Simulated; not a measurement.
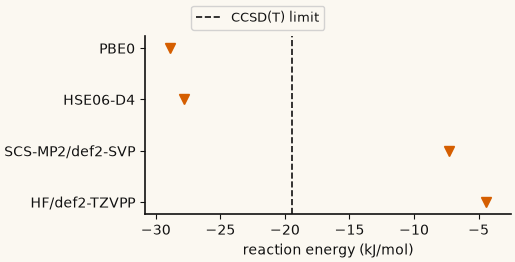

Electronic reaction energy of SiPH₄OF (F[SiH2]OP) + H₂S (S) → PH₃S (PS) + SiH₃OF (O[SiH2]F) (SMILES in brackets) at several levels (functionals in def2-TZVPP unless a basis is named), isolated molecules at PBE0-D4 triple-zeta geometries, minima by their frequencies, no zero-point or thermal terms. The line is frozen-core CCSD(T) at the basis limit (MP2 extrapolated from triple and quadruple zeta, plus CCSD(T) less MP2 in a smaller set). No dispersion term is added to PBE0. The distance of SCS-MP2/def2-SVP to the limit includes basis error.

**What do zero-point energy and temperature add?**

Zero-point change 8.3 kJ/mol; at 298.15 K and 1 bar the CCSD(T) limit plus thermal terms gives an enthalpy of reaction of −13.6 and a free energy of −14.6 kJ/mol (harmonic PBE0-D4 modes, ideal gas).

**Give the values.**

```csv
level,kJ/mol,less CCSD(T) limit
PBE0,−28.9,−9.5
HSE06-D4,−27.8,−8.4
SCS-MP2/def2-SVP,−7.3,12.2
HF/def2-TZVPP,−4.4,15.0
CCSD(T) limit,−19.4,0.0
```

Known limits of this run: one conformer of each flexible molecule.
